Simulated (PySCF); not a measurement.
**CF₂GeO: geometry relaxation**

System: CF₂GeO.
Method: PBE0-D3(BJ)/def2-SVPD geometry optimisation, gas phase (PySCF 2.14.0).

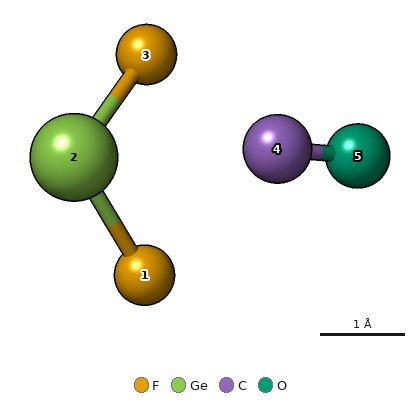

Figure 1. The structure as given in the input (ball-and-stick view, seen at a tilt; atoms are numbered from 1 in the order of the input). Sticks mark near contacts. Bond lengths as drawn: C–O 1.13 Å and F–Ge 1.80 to 1.83 Å.

The input:
```
{"job": {"xc": "PBE0", "basis": "def2-SVPD", "d3": "d3bj", "grid": 2, "kind": "geom", "shake": 0.01}, "charge": 0, "multiplicity": 1, "parts": [{"atoms": "0-2", "charge": 0, "multiplicity": 1}, {"atoms": "3-4", "charge": 0, "multiplicity": 1}]}
F     -0.842825     0.455364    -0.997157
Ge     0.647637    -0.287274    -0.317634
F      0.248189     0.176822     1.405547
C      0.919164     2.244249    -0.111170
O      0.207584     3.024310     0.294323
```

The first line tells a small driver script what to run in PySCF; the rest is the geometry in Å.

Run as:
```bash
OMP_NUM_THREADS=1 python <driver script> task.json out
```

Log:
```
step   0  E = -2389.01788569  max force = 0.015792
step   1  E = -2389.02127439  max force = 0.011769
step   2  E = -2389.02245672  max force = 0.002671
step   3  E = -2389.02304115  max force = 0.003276
step   4  E = -2389.02363894  max force = 0.002878
step   5  E = -2389.02390980  max force = 0.001236
step   6  E = -2389.02397856  max force = 0.000492
step   7  E = -2389.02399434  max force = 0.000251
step   8  E = -2389.02400091  max force = 0.000126
optimisation converged
```

Trajectory as extended XYZ (Å, eV, eV/Å), 9 frames, from step=0 to step=8:
```
5
Properties=species:S:1:pos:R:3:forces:R:3 step=0 energy=-65008.48790
F    -0.8428    0.4554   -0.9972    0.3155  -0.3435   0.0320
Ge    0.6476   -0.2873   -0.3176   -0.6155   0.4113   0.7524
F     0.2482    0.1768    1.4056    0.2650  -0.4354  -0.8120
C     0.9192    2.2443   -0.1112   -0.7258   0.7209   0.3924
O     0.2076    3.0243    0.2943    0.7607  -0.3532  -0.3649
5
Properties=species:S:1:pos:R:3:forces:R:3 step=1 energy=-65008.58011
F    -0.8502    0.3543   -1.0006   -0.1814  -0.0149  -0.0535
Ge    0.6224   -0.3300   -0.2893    0.3411  -0.2531  -0.5750
F     0.2338    0.0496    1.3760   -0.1792   0.0605   0.6052
C     0.8985    2.3049   -0.1004   -0.0309  -0.0252   0.0161
O     0.2596    3.1444    0.2867    0.0504   0.2327   0.0071
5
Properties=species:S:1:pos:R:3:forces:R:3 step=2 energy=-65008.61228
F    -0.8616    0.3101   -1.0077    0.0017  -0.1079   0.0109
Ge    0.6261   -0.3710   -0.3069   -0.0294   0.1059   0.0285
F     0.2294    0.0066    1.3863   -0.0106  -0.0977  -0.0385
C     0.8649    2.3154   -0.0818   -0.0036  -0.0377  -0.0017
O     0.3012    3.2192    0.2777    0.0420   0.1374   0.0009
5
Properties=species:S:1:pos:R:3:forces:R:3 step=3 energy=-65008.62818
F    -0.8820    0.2561   -1.0094    0.0135  -0.1059   0.0211
Ge    0.6217   -0.3918   -0.3126   -0.0714   0.1685   0.1462
F     0.2168   -0.0437    1.3903    0.0074  -0.1120  -0.1521
C     0.8311    2.3251   -0.0643    0.0024   0.0261  -0.0043
O     0.3599    3.2930    0.2624    0.0482   0.0233  -0.0109
5
Properties=species:S:1:pos:R:3:forces:R:3 step=4 energy=-65008.64445
F    -0.9252    0.1622   -1.0068    0.0029  -0.0623   0.0266
Ge    0.6073   -0.4069   -0.3107   -0.0370   0.1313   0.1401
F     0.1802   -0.1282    1.3980   -0.0021  -0.0683  -0.1480
C     0.7979    2.3574   -0.0499    0.0010   0.0550   0.0025
O     0.4561    3.3897    0.2399    0.0353  -0.0557  -0.0213
5
Properties=species:S:1:pos:R:3:forces:R:3 step=5 energy=-65008.65182
F    -0.9622    0.0835   -0.9993   -0.0223  -0.0182   0.0095
Ge    0.5946   -0.4048   -0.3018    0.0189   0.0635   0.0480
F     0.1373   -0.1954    1.4031   -0.0142  -0.0236  -0.0446
C     0.7768    2.3869   -0.0409    0.0040   0.0212   0.0021
O     0.5389    3.4561    0.2165    0.0136  -0.0429  -0.0150
5
Properties=species:S:1:pos:R:3:forces:R:3 step=6 energy=-65008.65369
F    -0.9828    0.0466   -0.9929   -0.0160   0.0006   0.0036
Ge    0.5880   -0.3927   -0.2944    0.0253   0.0235  -0.0040
F     0.1103   -0.2269    1.4069   -0.0119  -0.0051   0.0061
C     0.7678    2.3981   -0.0362   -0.0017   0.0011   0.0027
O     0.5839    3.4824    0.2001    0.0043  -0.0200  -0.0085
5
Properties=species:S:1:pos:R:3:forces:R:3 step=7 energy=-65008.65412
F    -0.9891    0.0407   -0.9889   -0.0064   0.0051   0.0004
Ge    0.5873   -0.3824   -0.2919    0.0129   0.0075  -0.0100
F     0.1018   -0.2339    1.4087   -0.0040  -0.0012   0.0118
C     0.7645    2.3967   -0.0343   -0.0049  -0.0001   0.0037
O     0.5976    3.4856    0.1927    0.0025  -0.0112  -0.0060
5
Properties=species:S:1:pos:R:3:forces:R:3 step=8 energy=-65008.65430
F    -0.9906    0.0451   -0.9862   -0.0009   0.0051  -0.0013
Ge    0.5883   -0.3742   -0.2913    0.0021  -0.0006  -0.0047
F     0.1005   -0.2343    1.4100    0.0020  -0.0011   0.0065
C     0.7619    2.3916   -0.0328   -0.0036  -0.0004   0.0029
O     0.6014    3.4826    0.1881    0.0005  -0.0030  -0.0033
```

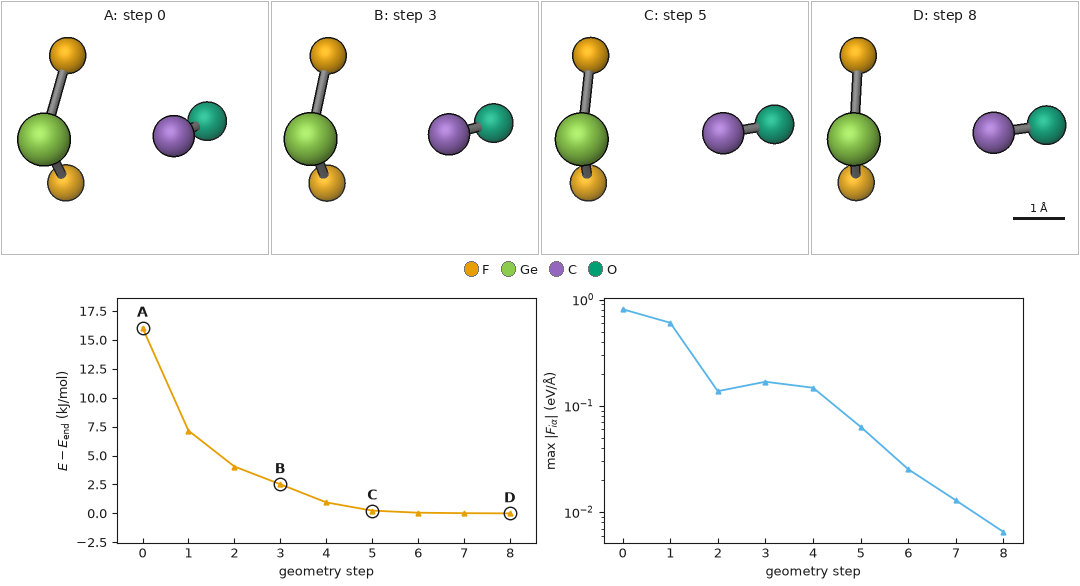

Figure 2. Frames of the relaxation (ball-and-stick view, seen at a tilt) above the curves, on which the letters mark them (steps are counted from 0).

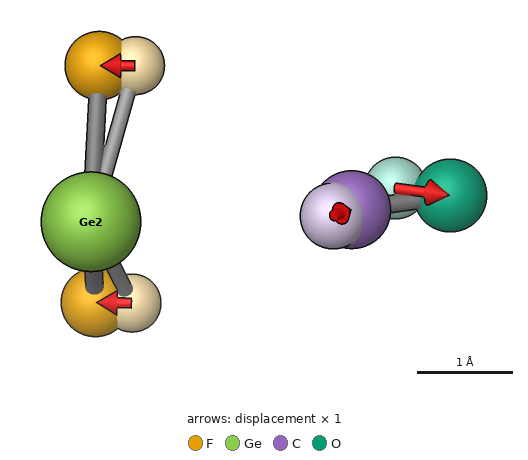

Figure 3. Start (faint) and end (solid) with the displacements as red arrows, at true length (ball-and-stick view, seen at a tilt). The two geometries are laid on each other by the best rigid fit. The energy falls by 16.1 kJ/mol in 8 geometry steps. The largest force component goes from 0.81 to 0.0065 eV/Å. O5 moves most after the best rigid fit: 0.63 Å. Largest moves by element: O 0.63 Å, F 0.39 Å, C 0.31 Å, Ge 0.02 Å. Distances before and after: Ge2–F3 1.829 → 1.775 Å, F1–Ge2 1.799 → 1.775 Å, C4–O5 1.131 → 1.125 Å. Among the angles that change: F1–Ge2–F3 94.0° → 96.4°. (Atoms are counted from 1 in the order of the input.)

Summary:

| quantity | value |
| --- | --- |
| outcome | converged |
| total energy | −2389.024001 hartree |
| dipole moment | 2.84 D |
| point group | Cs |
| hardware | 1 CPU thread, shared host |
| wall time | 50 s |
| peak memory | 0.53 GiB |

Hardware used: one thread of Arm Neoverse V2. The machine was shared with other jobs.
